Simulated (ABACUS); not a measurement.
**Run report: Ta$_{4}$NiO$_{11}$, band-structure run**

The run: band-structure run of Ta$_{4}$NiO$_{11}$ (Cmmm, 16 atoms in the cell). Method and program: Kohn-Sham DFT of a periodic cell, PBEsol, SSSP 1.3 efficiency PBE (ABACUS 3.10.1).

The structure was built on a prototype by a generator; it need not be a known phase.

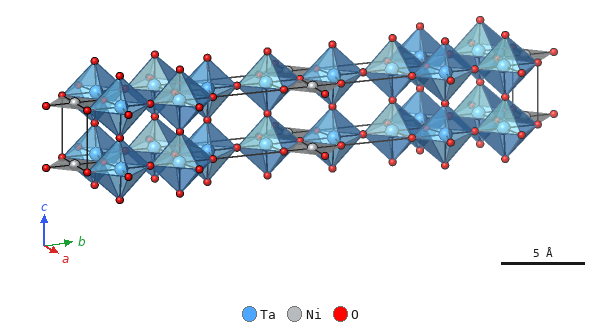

Figure 1. The structure (polyhedral view of the cell 2 times as large as that of the calculation, set on its symmetry axes, seen slightly off an axis; polyhedra are completed across the faces of the cell). An atom can appear more than once, as a periodic image.

The input:
```
INPUT_PARAMETERS
suffix              Ta4NiO11
calculation         scf
basis_type          pw
pseudo_dir          ./
symmetry            1
dft_functional      pbesol
ecutwfc             55
pseudo_rcut         10
nspin               2
nbands              89
ks_solver           dav
smearing_method     fd
smearing_sigma      0.00367493
scf_thr             1e-08
scf_nmax            100
mixing_type         broyden
mixing_beta         0.4
cal_force           1
cal_stress          1
ecutrho             440
out_chg             1
kpar                8
```

File STRU:
```
ATOMIC_SPECIES
Ta 180.9479 Ta_pbe_v1.uspp.F.UPF
Ni 58.6934 ni_pbe_v1.4.uspp.F.UPF
O 15.9990 O.pbe-n-kjpaw_psl.0.1.UPF

LATTICE_CONSTANT
28.2665838473

LATTICE_VECTORS
0.1306956690 -0.9914225346 0.0000000000
0.1306956690 0.9914225346 0.0000000000
0.0000000000 0.0000000000 0.2597868489

ATOMIC_POSITIONS
Cartesian

Ta
0.0
4
0.1306956690 0.5861884878 0.0000000000 1 1 1 mag 0
0.1306956690 -0.8417375603 0.0000000000 1 1 1 mag 0
0.1306956690 0.8417375603 0.0000000000 1 1 1 mag 0
0.1306956690 -0.5861884878 0.0000000000 1 1 1 mag 0

Ni
0.0
1
0.1306956690 0.0000000000 0.0000000000 1 1 1 mag 1

O
0.0
11
0.1306956690 0.7140819948 0.0000000000 1 1 1 mag 0
0.1306956690 -0.4383475594 0.0000000000 1 1 1 mag 0
0.1306956690 0.1260098041 0.0000000000 1 1 1 mag 0
0.1306956690 -0.1260098041 0.0000000000 1 1 1 mag 0
0.0000000000 0.0000000000 0.0000000000 1 1 1 mag 0
0.1306956690 -0.7140819948 0.0000000000 1 1 1 mag 0
0.1306956690 0.4383475594 0.0000000000 1 1 1 mag 0
0.1306956690 -0.8484594051 0.1298934245 1 1 1 mag 0
0.1306956690 0.8484594051 0.1298934245 1 1 1 mag 0
0.1306956690 -0.5836702746 0.1298934245 1 1 1 mag 0
0.1306956690 0.5836702746 0.1298934245 1 1 1 mag 0
```

File KPT:
```
K_POINTS
0
Gamma
5 5 5 0 0 0
```

Run as:
```bash
OMP_NUM_THREADS=1 mpirun -np 8 abacus > log
```

Output:
```
ABACUS v3.10.1

               Atomic-orbital Based Ab-initio Computation at UStc

 ------------------------------------------------------------------------------------

 READING GENERAL INFORMATION
                           global_out_dir = OUT.Ta4NiO11/
                           global_in_card = INPUT
                               pseudo_dir = ./
                              orbital_dir =
                                    DSIZE = 8
                                    GSIZE = 1

 READING UNITCELL INFORMATION
                                    ntype = 3
                  lattice constant (Bohr) = 28.2666
              lattice constant (Angstrom) = 14.958

 READING ATOM TYPE 1
                               atom label = Ta
                      L=0, number of zeta = 1
                      L=1, number of zeta = 1
                      L=2, number of zeta = 1
             number of atom for this type = 4
               magnetization of element 1 = 0

 READING ATOM TYPE 2
                               atom label = Ni
                      L=0, number of zeta = 1
                      L=1, number of zeta = 1
                      L=2, number of zeta = 1
             number of atom for this type = 1
               magnetization of element 2 = 1

 READING ATOM TYPE 3
                               atom label = O
                      L=0, number of zeta = 1
                      L=1, number of zeta = 1
                      L=2, number of zeta = 1
             number of atom for this type = 11
               magnetization of element 3 = 0

                        TOTAL ATOM NUMBER = 16
CARTESIAN COORDINATES ( UNIT =      28.266583847300 Bohr ).
    atom                   x                   y                   z     mag                  vx                  vy                  vz
tauc_Ta1            0.1306956690        0.5861884878        0.0000000000  0.0000        0.0000000000        0.0000000000        0.0000000000
tauc_Ta2            0.1306956690       -0.8417375603        0.0000000000  0.0000        0.0000000000        0.0000000000        0.0000000000
tauc_Ta3            0.1306956690        0.8417375603        0.0000000000  0.0000        0.0000000000        0.0000000000        0.0000000000
tauc_Ta4            0.1306956690       -0.5861884878        0.0000000000  0.0000        0.0000000000        0.0000000000        0.0000000000
tauc_Ni1            0.1306956690        0.0000000000        0.0000000000  1.0000        0.0000000000        0.0000000000        0.0000000000
tauc_O1            0.1306956690        0.7140819948        0.0000000000  0.0000        0.0000000000        0.0000000000        0.0000000000
tauc_O2            0.1306956690       -0.4383475594        0.0000000000  0.0000        0.0000000000        0.0000000000        0.0000000000
tauc_O3            0.1306956690        0.1260098041        0.0000000000  0.0000        0.0000000000        0.0000000000        0.0000000000
tauc_O4            0.1306956690       -0.1260098041        0.0000000000  0.0000        0.0000000000        0.0000000000        0.0000000000
tauc_O5            0.0000000000        0.0000000000        0.0000000000  0.0000        0.0000000000        0.0000000000        0.0000000000
tauc_O6            0.1306956690       -0.7140819948        0.0000000000  0.0000        0.0000000000        0.0000000000        0.0000000000
tauc_O7            0.1306956690        0.4383475594        0.0000000000  0.0000        0.0000000000        0.0000000000        0.0000000000
tauc_O8            0.1306956690       -0.8484594051        0.1298934245  0.0000        0.0000000000        0.0000000000        0.0000000000
tauc_O9            0.1306956690        0.8484594051        0.1298934245  0.0000        0.0000000000        0.0000000000        0.0000000000
tauc_O10           0.1306956690       -0.5836702746        0.1298934245  0.0000        0.0000000000        0.0000000000        0.0000000000
tauc_O11           0.1306956690        0.5836702746        0.1298934245  0.0000        0.0000000000        0.0000000000        0.0000000000

                          Volume (Bohr^3) = 1520.5
                             Volume (A^3) = 225.315

 Lattice vectors: (Cartesian coordinate: in unit of a_0)
            +0.130696           -0.991423                  +0
            +0.130696           +0.991423                  +0
                   +0                  +0           +0.259787
 Reciprocal vectors: (Cartesian coordinate: in unit of 2 pi/a_0)
             +3.82568           -0.504326                  +0
             +3.82568           +0.504326                  -0
                   -0                  -0            +3.84931
 The esolver type has been set to : ksdft_pw

                PAO radial cut off (Bohr) = 10

 Read in pseudopotential file is Ta_pbe_v1.uspp.F.UPF
                     pseudopotential type = US
          exchange-correlation functional = PBE
                 nonlocal core correction = 1
                        valence electrons = 13
                                     lmax = 3
                           number of zeta = 5
                     number of projectors = 7
                           L of projector = 0
                           L of projector = 0
                           L of projector = 1
                           L of projector = 1
                           L of projector = 2
                           L of projector = 2
                           L of projector = 3
 XC functional updated to : pbesol
          exchange-correlation functional = PBESOL
                PAO radial cut off (Bohr) = 10

 Read in pseudopotential file is ni_pbe_v1.4.uspp.F.UPF
                     pseudopotential type = US
          exchange-correlation functional = PBE
                 nonlocal core correction = 1
                        valence electrons = 18
                                     lmax = 2
                           number of zeta = 5
                     number of projectors = 6
                           L of projector = 0
                           L of projector = 0
                           L of projector = 1
                           L of projector = 1
                           L of projector = 2
                           L of projector = 2
 XC functional updated to : pbesol
          exchange-correlation functional = PBESOL
 !!!!!!!!!!!!!!!!!!!!!!!!!!!!!!!!!!!!!!!!!!!!!!!!!!!!!!!!!
                         NOTICE
 !!!!!!!!!!!!!!!!!!!!!!!!!!!!!!!!!!!!!!!!!!!!!!!!!!!!!!!!!

 PAW POTENTIAL IS NOT SUPPORTED
 CHECK IN FILE : OUT.Ta4NiO11/warning.log

 !!!!!!!!!!!!!!!!!!!!!!!!!!!!!!!!!!!!!!!!!!!!!!!!!!!!!!!!!
                         NOTICE
 !!!!!!!!!!!!!!!!!!!!!!!!!!!!!!!!!!!!!!!!!!!!!!!!!!!!!!!!!
 Check in file : OUT.Ta4NiO11/warning.log
```

Standard output:
```
ABACUS v3.10.1

               Atomic-orbital Based Ab-initio Computation at UStc

 dft_functional readin is: pbesol
 dft_functional in pseudopot file is: PBE
 Please make sure this is what you need
 dft_functional readin is: pbesol
 dft_functional in pseudopot file is: PBE
 Please make sure this is what you need

 !!!!!!!!!!!!!!!!!!!!!!!!!!!!!!!!!!!!!!!!!!!!!!!!!!!!!!!!!
                         NOTICE
 !!!!!!!!!!!!!!!!!!!!!!!!!!!!!!!!!!!!!!!!!!!!!!!!!!!!!!!!!

 PAW POTENTIAL IS NOT SUPPORTED
 CHECK IN FILE : OUT.Ta4NiO11/warning.log

 !!!!!!!!!!!!!!!!!!!!!!!!!!!!!!!!!!!!!!!!!!!!!!!!!!!!!!!!!
                         NOTICE
 !!!!!!!!!!!!!!!!!!!!!!!!!!!!!!!!!!!!!!!!!!!!!!!!!!!!!!!!!
```

File warning.log:
```
dft_functional readin is: pbesol
 dft_functional in pseudopot file is: PBE
 Please make sure this is what you need
 dft_functional readin is: pbesol
 dft_functional in pseudopot file is: PBE
 Please make sure this is what you need
 Pseudopot_upf::read_pseudo_upf201_header  warning : PAW POTENTIAL IS NOT SUPPORTED
```

Outcome:

| quantity | value |
| --- | --- |
| outcome | refused by the program |
| space group (tolerance 0.01 Å) | Cmmm (65) |
| electrons treated | 136 |
| hardware | 8 threads of Intel Xeon (Granite Rapids), 96 GiB of memory available, shared host |

What went wrong:

The program refused the input: “PAW POTENTIAL IS NOT SUPPORTED”

Run time: the PBEsol band structure behind this (16 atoms in its input) lasted 0.3 s of wall time on 8 MPI ranks of Intel Xeon 6975P-C (Granite Rapids). The machine was shared, so the time is rough.
